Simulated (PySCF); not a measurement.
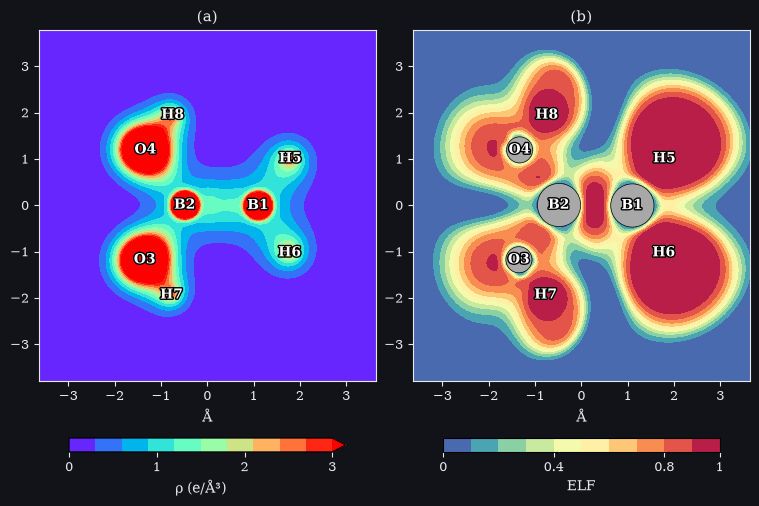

The picture shows: B$_{2}$H$_{4}$O$_{2}$ (charge −1, doublet). (a) total electron density; (b) electron localisation function on the molecular plane. Grey discs cover the atomic cores in the ELF map.

Geometry: GFN2-xTB.

The calculation used UKS B3LYP, pcH-1 on B H O, non-relativistic, mean-field spin-orbit, GIAO (PySCF).

Input file:

```
{"job": {"kind": "epr", "basis": "pcH-1"}, "charge": -1, "multiplicity": 2}
B      1.040109    -0.178669     0.314609
B     -0.453162     0.079995    -0.142242
O     -1.392460    -0.935434    -0.621484
O     -1.133936     1.375721    -0.158174
H      1.798331     0.698917     0.710929
H      1.576557    -1.280583     0.314545
H     -0.925138    -1.768108    -0.600572
H     -0.501244     2.017573     0.157825
```

Launched as:

```sh
OMP_NUM_THREADS=1 python probes_run.py task.json out
```

### What does the map show?

Atoms in the plane: B, O and H.
B–O (1.46 Å): the density is about 1.7 e/Å³ at the midpoint; the ELF peaks at about 0.90 between the atoms, as expected for a shared but strongly polarised pair.
B–B (1.58 Å): ρ is about 1.2 e/Å³ halfway; the ELF peaks at about 1 between the atoms, as expected for a covalent bond.
O–H (0.96 Å): ρ is about 3.7 e/Å³ halfway; the ELF climbs to about 1 towards the hydrogen, as it does in any bond to H (a covalent bond by its length).
B–H (1.23 Å): ρ is about 1.1 e/Å³ halfway; the ELF climbs to about 1 towards the hydrogen: an ordinary covalent bond to hydrogen.
The ELF also peaks beside O3 and O4, away from the bonds: non-bonding electrons, paired or unpaired.

The PySCF run behind this (8 atoms in its input) took 26 s of wall time on one thread of Intel Xeon at 2.5 GHz, with a peak memory of 0.47 GiB. The host was shared with other jobs.
